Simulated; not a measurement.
# GeH$_{5}$Cl: molecular dynamics (part 1 of 3)

The run: molecular dynamics of GeH$_{5}$Cl. Method and program: RKS PBE0/def2-SVP.

It belongs to a series of runs on one base structure; here: dynamics from the highest image of the converged band. Figures and captions count atoms from 1; the log counts them from 0 in places.

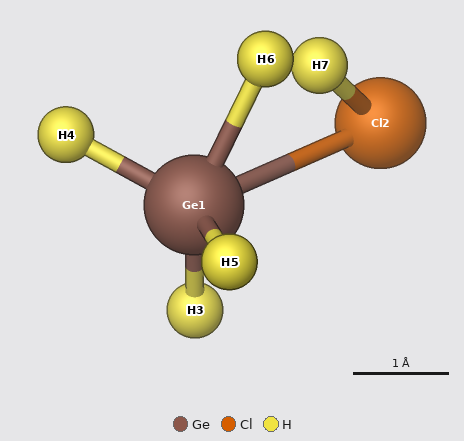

Figure 1. The starting structure (ball-and-stick view, seen at a tilt; atoms are numbered from 1 in the order of the input). Sticks mark near contacts. Bond lengths as drawn: Cl–Ge 2.67 Å, Cl–H 1.63 Å and Ge–H 1.54 to 1.79 Å.

**Input**
```yaml
crystal:
  periodic: [false, false, false]
  atoms:
    - { symbol: Ge, position_ang: [-0.170871, 0.0, -0.094878] }
    - { symbol: Cl, position_ang: [-0.130708, 0.0, 2.570777] }
    - { symbol: H, position_ang: [1.344352, 0.0, 0.166496] }
    - { symbol: H, position_ang: [-0.568736, 1.296667, -0.820739] }
    - { symbol: H, position_ang: [-0.568736, -1.296667, -0.820739] }
    - { symbol: H, position_ang: [-1.800671, 0.0, 0.656378] }
    - { symbol: H, position_ang: [-1.355728, 0.0, 1.500706] }
basis:
  gaussian: { orbitals: def2-SVP }
hamiltonian:
  xc: pbe0
md:
  timestep: 0.5
  n_steps: 200
  ensemble: nve
  temperature: 100.0
  initial_velocities: maxwell_boltzmann
  seed: 10925
```

Command:
```bash
dft run input.yaml --threads 2 --pin off --max-ram 3072MiB --backend cpu --events-out ev --progress --plain --runs-dir out
```

**What the program printed**
```
Engine: dft, aarch64-unknown-linux-gnu
Functional definition: PBE0
  parameter a = 0.25
  parameter kappa = 0.804
  parameter beta = 0.06672455060314922
  exchange = (1 - a)*pbe_x(kappa = kappa, mu = beta*pi^2/3) + a*exact_x
  correlation = pbe_c(beta = beta)
790 factors; integrals over basis functions are off by at most 3.8e-4 eV
mean field evaluation 1: about -69097.1905 eV, gradient 1.8e1 eV
mean field evaluation 2: about -69096.9266 eV, gradient 2.1e1 eV
mean field evaluation 4: about -69097.7284 eV, gradient 8.0e-1 eV
mean field evaluation 8: about -69097.7283 eV, gradient 6.1e-3 eV
mean field -69097.72828676 eV, -2539.2946784161 hartree, gradient 4.9e-5 eV, S^2 0.000000; 0 other end points of the search recorded, 0 dependent functions left out
the calculation of the forces begins
reference -69097.72830955 eV, -2539.2946792534 hartree; 27, 27 occupied and 48, 48 virtual orbitals, 790 factors
md step     0: t =     0.00 fs  T =   100.0 K  F+E_penalty+E_count = -69097.72828676 eV  E_kin = 0.064630 eV  conserved = -69097.66365676 eV  (24 SCF iters)
these checks for a lower state are left out or cut short: starts, cluster_reference, orbital_swaps, neighbouring_geometries, increment
790 factors; integrals over basis functions are off by at most 3.9e-4 eV
mean field evaluation 16: about -69097.7289 eV, gradient 7.8e-4 eV
mean field -69097.72695562 eV, -2539.2946294977 hartree, gradient 8.2e-5 eV, S^2 0.000000; 0 other end points of the search recorded, 0 dependent functions left out
the calculation of the forces begins
reference -69097.72697843 eV, -2539.2946303359 hartree; 27, 27 occupied and 48, 48 virtual orbitals, 790 factors
md step     1: t =     0.50 fs  T =    98.0 K  F+E_penalty+E_count = -69097.72695562 eV  E_kin = 0.063318 eV  conserved = -69097.66363807 eV  (24 SCF iters)
[... from here on the SCF iterations and repeated set-up lines of each step are left out, up to the last step ...]
md step     2: t =     1.00 fs  T =    92.7 K  F+E_penalty+E_count = -69097.72349397 eV  E_kin = 0.059892 eV  conserved = -69097.66360227 eV  (25 SCF iters)
md step     3: t =     1.50 fs  T =    84.9 K  F+E_penalty+E_count = -69097.71844500 eV  E_kin = 0.054889 eV  conserved = -69097.66355616 eV  (22 SCF iters)
md step     4: t =     2.00 fs  T =    75.8 K  F+E_penalty+E_count = -69097.71252476 eV  E_kin = 0.049018 eV  conserved = -69097.66350646 eV  (22 SCF iters)
md step     5: t =     2.50 fs  T =    66.6 K  F+E_penalty+E_count = -69097.70651177 eV  E_kin = 0.043052 eV  conserved = -69097.66345970 eV  (22 SCF iters)
md step     6: t =     3.00 fs  T =    58.4 K  F+E_penalty+E_count = -69097.70114177 eV  E_kin = 0.037720 eV  conserved = -69097.66342151 eV  (22 SCF iters)
md step     7: t =     3.50 fs  T =    52.0 K  F+E_penalty+E_count = -69097.69701883 eV  E_kin = 0.033623 eV  conserved = -69097.66339583 eV  (22 SCF iters)
md step     8: t =     4.00 fs  T =    48.2 K  F+E_penalty+E_count = -69097.69455064 eV  E_kin = 0.031166 eV  conserved = -69097.66338495 eV  (22 SCF iters)
md step     9: t =     4.50 fs  T =    47.2 K  F+E_penalty+E_count = -69097.69391022 eV  E_kin = 0.030521 eV  conserved = -69097.66338948 eV  (21 SCF iters)
md step    10: t =     5.00 fs  T =    48.9 K  F+E_penalty+E_count = -69097.69502587 eV  E_kin = 0.031618 eV  conserved = -69097.66340831 eV  (22 SCF iters)
md step    11: t =     5.50 fs  T =    52.9 K  F+E_penalty+E_count = -69097.69759895 eV  E_kin = 0.034160 eV  conserved = -69097.66343872 eV  (21 SCF iters)
md step    12: t =     6.00 fs  T =    58.3 K  F+E_penalty+E_count = -69097.70114841 eV  E_kin = 0.037672 eV  conserved = -69097.66347649 eV  (22 SCF iters)
md step    13: t =     6.50 fs  T =    64.3 K  F+E_penalty+E_count = -69097.70507932 eV  E_kin = 0.041563 eV  conserved = -69097.66351624 eV  (22 SCF iters)
md step    14: t =     7.00 fs  T =    70.0 K  F+E_penalty+E_count = -69097.70877075 eV  E_kin = 0.045219 eV  conserved = -69097.66355138 eV  (23 SCF iters)
md step    15: t =     7.50 fs  T =    74.4 K  F+E_penalty+E_count = -69097.71167799 eV  E_kin = 0.048102 eV  conserved = -69097.66357570 eV  (23 SCF iters)
md step    16: t =     8.00 fs  T =    77.1 K  F+E_penalty+E_count = -69097.71343541 eV  E_kin = 0.049852 eV  conserved = -69097.66358322 eV  (25 SCF iters)
md step    17: t =     8.50 fs  T =    77.9 K  F+E_penalty+E_count = -69097.71394861 eV  E_kin = 0.050379 eV  conserved = -69097.66356988 eV  (25 SCF iters)
md step    18: t =     9.00 fs  T =    77.2 K  F+E_penalty+E_count = -69097.71345572 eV  E_kin = 0.049921 eV  conserved = -69097.66353473 eV  (25 SCF iters)
md step    19: t =     9.50 fs  T =    75.9 K  F+E_penalty+E_count = -69097.71253931 eV  E_kin = 0.049058 eV  conserved = -69097.66348088 eV  (25 SCF iters)
md step    20: t =    10.00 fs  T =    75.3 K  F+E_penalty+E_count = -69097.71207465 eV  E_kin = 0.048659 eV  conserved = -69097.66341588 eV  (23 SCF iters)
md step    21: t =    10.50 fs  T =    77.0 K  F+E_penalty+E_count = -69097.71311117 eV  E_kin = 0.049761 eV  conserved = -69097.66335046 eV  (24 SCF iters)
md step    22: t =    11.00 fs  T =    82.6 K  F+E_penalty+E_count = -69097.71670294 eV  E_kin = 0.053406 eV  conserved = -69097.66329687 eV  (24 SCF iters)
md step    23: t =    11.50 fs  T =    93.5 K  F+E_penalty+E_count = -69097.72371942 eV  E_kin = 0.060453 eV  conserved = -69097.66326645 eV  (24 SCF iters)
md step    24: t =    12.00 fs  T =   110.5 K  F+E_penalty+E_count = -69097.73467729 eV  E_kin = 0.071411 eV  conserved = -69097.66326622 eV  (22 SCF iters)
md step    25: t =    12.50 fs  T =   133.6 K  F+E_penalty+E_count = -69097.74963378 eV  E_kin = 0.086335 eV  conserved = -69097.66329880 eV  (23 SCF iters)
md step    26: t =    13.00 fs  T =   162.1 K  F+E_penalty+E_count = -69097.76815544 eV  E_kin = 0.104793 eV  conserved = -69097.66336210 eV  (22 SCF iters)
md step    27: t =    13.50 fs  T =   194.8 K  F+E_penalty+E_count = -69097.78935707 eV  E_kin = 0.125905 eV  conserved = -69097.66345213 eV  (22 SCF iters)
md step    28: t =    14.00 fs  T =   229.6 K  F+E_penalty+E_count = -69097.81197775 eV  E_kin = 0.148414 eV  conserved = -69097.66356413 eV  (23 SCF iters)
md step    29: t =    14.50 fs  T =   264.2 K  F+E_penalty+E_count = -69097.83446674 eV  E_kin = 0.170772 eV  conserved = -69097.66369456 eV  (22 SCF iters)
md step    30: t =    15.00 fs  T =   295.9 K  F+E_penalty+E_count = -69097.85506551 eV  E_kin = 0.191228 eV  conserved = -69097.66383794 eV  (22 SCF iters)
md step    31: t =    15.50 fs  T =   321.7 K  F+E_penalty+E_count = -69097.87192070 eV  E_kin = 0.207940 eV  conserved = -69097.66398080 eV  (22 SCF iters)
md step    32: t =    16.00 fs  T =   339.2 K  F+E_penalty+E_count = -69097.88330375 eV  E_kin = 0.219207 eV  conserved = -69097.66409679 eV  (22 SCF iters)
md step    33: t =    16.50 fs  T =   346.4 K  F+E_penalty+E_count = -69097.88801714 eV  E_kin = 0.223871 eV  conserved = -69097.66414573 eV  (22 SCF iters)
md step    34: t =    17.00 fs  T =   343.4 K  F+E_penalty+E_count = -69097.88599377 eV  E_kin = 0.221914 eV  conserved = -69097.66408022 eV  (22 SCF iters)
md step    35: t =    17.50 fs  T =   332.8 K  F+E_penalty+E_count = -69097.87893807 eV  E_kin = 0.215063 eV  conserved = -69097.66387464 eV  (22 SCF iters)
md step    36: t =    18.00 fs  T =   320.4 K  F+E_penalty+E_count = -69097.87061475 eV  E_kin = 0.207057 eV  conserved = -69097.66355735 eV  (22 SCF iters)
md step    37: t =    18.50 fs  T =   314.2 K  F+E_penalty+E_count = -69097.86632428 eV  E_kin = 0.203099 eV  conserved = -69097.66322521 eV  (22 SCF iters)
md step    38: t =    19.00 fs  T =   322.4 K  F+E_penalty+E_count = -69097.87139607 eV  E_kin = 0.208384 eV  conserved = -69097.66301194 eV  (22 SCF iters)
md step    39: t =    19.50 fs  T =   350.0 K  F+E_penalty+E_count = -69097.88919588 eV  E_kin = 0.226181 eV  conserved = -69097.66301510 eV  (22 SCF iters)
md step    40: t =    20.00 fs  T =   396.8 K  F+E_penalty+E_count = -69097.91970149 eV  E_kin = 0.256467 eV  conserved = -69097.66323488 eV  (22 SCF iters)
md step    41: t =    20.50 fs  T =   457.9 K  F+E_penalty+E_count = -69097.95952083 eV  E_kin = 0.295944 eV  conserved = -69097.66357642 eV  (23 SCF iters)
md step    42: t =    21.00 fs  T =   525.2 K  F+E_penalty+E_count = -69098.00331981 eV  E_kin = 0.339408 eV  conserved = -69097.66391154 eV  (22 SCF iters)
md step    43: t =    21.50 fs  T =   590.5 K  F+E_penalty+E_count = -69098.04576640 eV  E_kin = 0.381619 eV  conserved = -69097.66414724 eV  (22 SCF iters)
md step    44: t =    22.00 fs  T =   647.9 K  F+E_penalty+E_count = -69098.08299135 eV  E_kin = 0.418739 eV  conserved = -69097.66425256 eV  (22 SCF iters)
md step    45: t =    22.50 fs  T =   694.5 K  F+E_penalty+E_count = -69098.11313014 eV  E_kin = 0.448885 eV  conserved = -69097.66424512 eV  (22 SCF iters)
md step    46: t =    23.00 fs  T =   730.2 K  F+E_penalty+E_count = -69098.13611492 eV  E_kin = 0.471953 eV  conserved = -69097.66416202 eV  (22 SCF iters)
md step    47: t =    23.50 fs  T =   756.8 K  F+E_penalty+E_count = -69098.15313168 eV  E_kin = 0.489094 eV  conserved = -69097.66403742 eV  (22 SCF iters)
md step    48: t =    24.00 fs  T =   777.0 K  F+E_penalty+E_count = -69098.16607554 eV  E_kin = 0.502179 eV  conserved = -69097.66389680 eV  (22 SCF iters)
md step    49: t =    24.50 fs  T =   794.3 K  F+E_penalty+E_count = -69098.17713078 eV  E_kin = 0.513373 eV  conserved = -69097.66375795 eV  (22 SCF iters)
md step    50: t =    25.00 fs  T =   812.1 K  F+E_penalty+E_count = -69098.18846520 eV  E_kin = 0.524829 eV  conserved = -69097.66363596 eV  (22 SCF iters)
md step    51: t =    25.50 fs  T =   833.1 K  F+E_penalty+E_count = -69098.20196775 eV  E_kin = 0.538420 eV  conserved = -69097.66354794 eV  (22 SCF iters)
md step    52: t =    26.00 fs  T =   859.4 K  F+E_penalty+E_count = -69098.21896953 eV  E_kin = 0.555455 eV  conserved = -69097.66351456 eV  (22 SCF iters)
md step    53: t =    26.50 fs  T =   891.8 K  F+E_penalty+E_count = -69098.23993729 eV  E_kin = 0.576383 eV  conserved = -69097.66355456 eV  (22 SCF iters)
md step    54: t =    27.00 fs  T =   929.2 K  F+E_penalty+E_count = -69098.26420862 eV  E_kin = 0.600531 eV  conserved = -69097.66367744 eV  (22 SCF iters)
md step    55: t =    27.50 fs  T =   968.6 K  F+E_penalty+E_count = -69098.28990020 eV  E_kin = 0.626034 eV  conserved = -69097.66386627 eV  (22 SCF iters)
md step    56: t =    28.00 fs  T =  1005.9 K  F+E_penalty+E_count = -69098.31419563 eV  E_kin = 0.650125 eV  conserved = -69097.66407102 eV  (22 SCF iters)
md step    57: t =    28.50 fs  T =  1036.6 K  F+E_penalty+E_count = -69098.33415612 eV  E_kin = 0.669950 eV  conserved = -69097.66420582 eV  (22 SCF iters)
md step    58: t =    29.00 fs  T =  1058.1 K  F+E_penalty+E_count = -69098.34803119 eV  E_kin = 0.683857 eV  conserved = -69097.66417455 eV  (22 SCF iters)
md step    59: t =    29.50 fs  T =  1071.8 K  F+E_penalty+E_count = -69098.35664678 eV  E_kin = 0.692717 eV  conserved = -69097.66392977 eV  (22 SCF iters)
md step    60: t =    30.00 fs  T =  1083.8 K  F+E_penalty+E_count = -69098.36400840 eV  E_kin = 0.700473 eV  conserved = -69097.66353584 eV  (22 SCF iters)
md step    61: t =    30.50 fs  T =  1103.3 K  F+E_penalty+E_count = -69098.37622172 eV  E_kin = 0.713041 eV  conserved = -69097.66318106 eV  (22 SCF iters)
md step    62: t =    31.00 fs  T =  1138.1 K  F+E_penalty+E_count = -69098.39864517 eV  E_kin = 0.735560 eV  conserved = -69097.66308559 eV  (23 SCF iters)
md step    63: t =    31.50 fs  T =  1190.3 K  F+E_penalty+E_count = -69098.43265627 eV  E_kin = 0.769303 eV  conserved = -69097.66335356 eV  (21 SCF iters)
md step    64: t =    32.00 fs  T =  1253.8 K  F+E_penalty+E_count = -69098.47419372 eV  E_kin = 0.810310 eV  conserved = -69097.66388332 eV  (21 SCF iters)
md step    65: t =    32.50 fs  T =  1316.5 K  F+E_penalty+E_count = -69098.51526523 eV  E_kin = 0.850827 eV  conserved = -69097.66443810 eV  (22 SCF iters)
md step    66: t =    33.00 fs  T =  1365.7 K  F+E_penalty+E_count = -69098.54745837 eV  E_kin = 0.882662 eV  conserved = -69097.66479675 eV  (22 SCF iters)
md step    67: t =    33.50 fs  T =  1393.2 K  F+E_penalty+E_count = -69098.56529729 eV  E_kin = 0.900441 eV  conserved = -69097.66485598 eV  (22 SCF iters)
md step    68: t =    34.00 fs  T =  1397.6 K  F+E_penalty+E_count = -69098.56789258 eV  E_kin = 0.903256 eV  conserved = -69097.66463653 eV  (22 SCF iters)
md step    69: t =    34.50 fs  T =  1384.0 K  F+E_penalty+E_count = -69098.55871561 eV  E_kin = 0.894485 eV  conserved = -69097.66423099 eV  (22 SCF iters)
md step    70: t =    35.00 fs  T =  1362.3 K  F+E_penalty+E_count = -69098.54421163 eV  E_kin = 0.880459 eV  conserved = -69097.66375237 eV  (22 SCF iters)
md step    71: t =    35.50 fs  T =  1344.1 K  F+E_penalty+E_count = -69098.53202350 eV  E_kin = 0.868716 eV  conserved = -69097.66330763 eV  (22 SCF iters)
md step    72: t =    36.00 fs  T =  1340.4 K  F+E_penalty+E_count = -69098.52927864 eV  E_kin = 0.866295 eV  conserved = -69097.66298405 eV  (22 SCF iters)
md step    73: t =    36.50 fs  T =  1359.0 K  F+E_penalty+E_count = -69098.54116424 eV  E_kin = 0.878320 eV  conserved = -69097.66284416 eV  (22 SCF iters)
md step    74: t =    37.00 fs  T =  1403.4 K  F+E_penalty+E_count = -69098.56992543 eV  E_kin = 0.907010 eV  conserved = -69097.66291495 eV  (22 SCF iters)
md step    75: t =    37.50 fs  T =  1471.8 K  F+E_penalty+E_count = -69098.61443056 eV  E_kin = 0.951247 eV  conserved = -69097.66318353 eV  (22 SCF iters)
md step    76: t =    38.00 fs  T =  1557.8 K  F+E_penalty+E_count = -69098.67037592 eV  E_kin = 1.006777 eV  conserved = -69097.66359920 eV  (22 SCF iters)
md step    77: t =    38.50 fs  T =  1651.0 K  F+E_penalty+E_count = -69098.73109321 eV  E_kin = 1.067011 eV  conserved = -69097.66408217 eV  (22 SCF iters)
md step    78: t =    39.00 fs  T =  1739.6 K  F+E_penalty+E_count = -69098.78882462 eV  E_kin = 1.124289 eV  conserved = -69097.66453522 eV  (22 SCF iters)
md step    79: t =    39.50 fs  T =  1812.5 K  F+E_penalty+E_count = -69098.83629511 eV  E_kin = 1.171445 eV  conserved = -69097.66485039 eV  (22 SCF iters)
md step    80: t =    40.00 fs  T =  1862.1 K  F+E_penalty+E_count = -69098.86841718 eV  E_kin = 1.203489 eV  conserved = -69097.66492848 eV  (22 SCF iters)
md step    81: t =    40.50 fs  T =  1886.3 K  F+E_penalty+E_count = -69098.88383119 eV  E_kin = 1.219120 eV  conserved = -69097.66471111 eV  (22 SCF iters)
md step    82: t =    41.00 fs  T =  1890.0 K  F+E_penalty+E_count = -69098.88575238 eV  E_kin = 1.221524 eV  conserved = -69097.66422837 eV  (22 SCF iters)
md step    83: t =    41.50 fs  T =  1884.2 K  F+E_penalty+E_count = -69098.88141878 eV  E_kin = 1.217785 eV  conserved = -69097.66363360 eV  (22 SCF iters)
md step    84: t =    42.00 fs  T =  1882.4 K  F+E_penalty+E_count = -69098.87974473 eV  E_kin = 1.216585 eV  conserved = -69097.66315946 eV  (22 SCF iters)
md step    85: t =    42.50 fs  T =  1895.2 K  F+E_penalty+E_count = -69098.88784872 eV  E_kin = 1.224849 eV  conserved = -69097.66299942 eV  (21 SCF iters)
md step    86: t =    43.00 fs  T =  1926.4 K  F+E_penalty+E_count = -69098.90820714 eV  E_kin = 1.245020 eV  conserved = -69097.66318678 eV  (22 SCF iters)
md step    87: t =    43.50 fs  T =  1972.1 K  F+E_penalty+E_count = -69098.93814740 eV  E_kin = 1.274564 eV  conserved = -69097.66358292 eV  (22 SCF iters)
md step    88: t =    44.00 fs  T =  2023.6 K  F+E_penalty+E_count = -69098.97185603 eV  E_kin = 1.307877 eV  conserved = -69097.66397872 eV  (22 SCF iters)
md step    89: t =    44.50 fs  T =  2072.1 K  F+E_penalty+E_count = -69099.00342570 eV  E_kin = 1.339199 eV  conserved = -69097.66422658 eV  (22 SCF iters)
md step    90: t =    45.00 fs  T =  2111.7 K  F+E_penalty+E_count = -69099.02911028 eV  E_kin = 1.364823 eV  conserved = -69097.66428733 eV  (22 SCF iters)
```

A run of the PBE0/def2-SVP dynamics calculation behind this (7 atoms in its input) took 3.6 min on 2 threads of Arm Neoverse V2, with a peak memory of 0.17 GiB. The host was shared, so the time is rough. The program was a development build.
